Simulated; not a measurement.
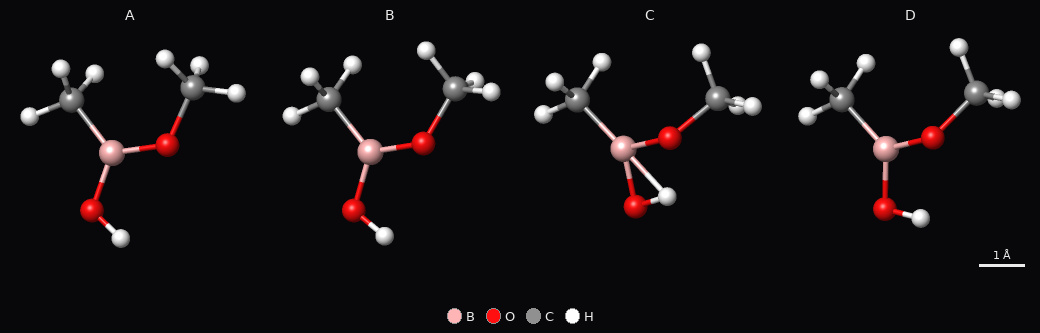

4 geometries from one relaxation of C2H7BO2 (started from a transition state, displaced along its imaginary mode), in shuffled order. Style: ball-and-stick. Shown at a tilt.

Theory: RKS PBE0-D4/def2-TZVP. Set-up: force threshold 0.005 eV/Å; at most 200 steps.

**Put them in the order of the run, from the start to the converged end.**

C, D, B, A. They are steps 0, 3, 6, 26, at +149.2 kJ/mol, +45.1 kJ/mol, +4.54 kJ/mol relative to the last. The atom that moves furthest after the best rigid fit is an H atom (1.11 Å). Largest moves by element: H 1.11 Å, O 0.57 Å, C 0.32 Å, B 0.22 Å. Some distances before and after: H–O 1.425 → 2.349 Å, B–H 1.502 → 1.935 Å, B–O 1.444 → 1.368 Å, H–O 0.990 → 0.962 Å. Among the angles between lasting bonds that change: B–O–H 78.7° → 111.4°, O–B–C 138.4° → 119.6°, O–B–O 98.1° → 116.5°. Groups turn about B–O by about 65°. After 24 accepted moves (26 points after the start) the energy has fallen by 149.2 kJ/mol. Largest force component: 2.2 eV/Å at the start, 0.0017 eV/Å at the end. The line search rejected the trial steps at points 8, 20 of the run. Cost: 77 s on 4 threads of Arm Neoverse V1 (shared host).
